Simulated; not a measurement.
# Electrostatic potential of K/Al(110)

A slab of K/Al(110) between vacuum on both sides (PBE-D3(BJ), 4 × 5 k-points in the plane). The curve is the electrostatic potential energy of an electron, averaged over planes parallel to the surface; zero is the Fermi level.

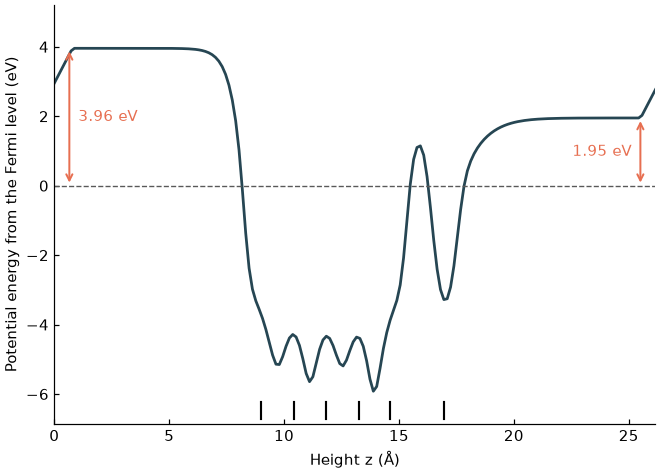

Away from the slab the potential is flat, and its height above the Fermi level is the work function: 1.95 eV on the upper face and 3.96 eV on the lower one. The difference of 2.01 eV is the step that the slab's dipole makes between its two sides. The kink at the cell's edge is the counter-step of the dipole correction. The ticks at the foot mark the six atomic layers, the adsorbate among them, 8.0 Å from the first to the last. There is one K atom to 23.2 Å² of surface. K sits on the upper face alone. The lower face is bare. Near the atoms the curve depends on how their cores are smoothed; only its flat parts count here. With so few layers the work function can still change by about a tenth of an eV as the slab grows.

Unless a measurement is named, the values are calculated.

Cost of the run (relaxation of atoms and DOS, PBE-D3(BJ), KAl10, 22 atoms, k-mesh 4×5×1, cutoff 420 eV): 1.9 min of wall time on 4 threads of Arm Neoverse V2, shared host.
